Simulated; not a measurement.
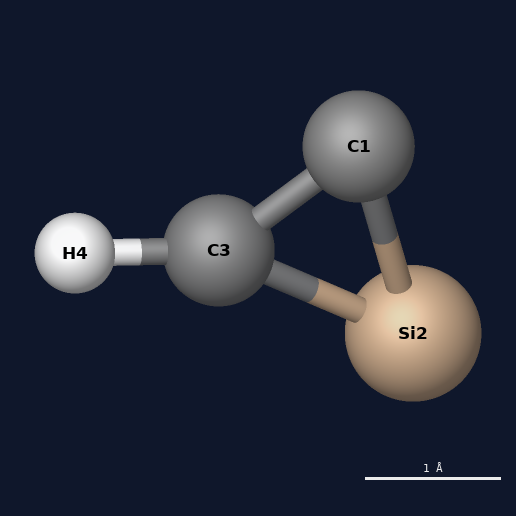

The view is orthographic, and the bar gives the scale. State: charge −1, singlet. The geometry was computed by an optimisation with PBE0-D4/def2-TZVPD. No frequency run is at hand to confirm it as a minimum.

Reconstruct the coordinates (Å) as seen: x to the right, y up, z towards the viewer, origin at the mean of the atomic positions.

```xyz
4
C2HSi
C    0.69   0.74   0.46
Si   1.09  -0.65  -0.79
C   -0.36  -0.03   0.05
H   -1.42  -0.05   0.28
```

Cost: the PBE0-D4/def2-TZVPD run behind this (4 atoms in its input) needed 14 s of wall time on 2 threads of Intel Xeon Platinum 8259CL. The host was shared, so the time is rough. The program was a development build.
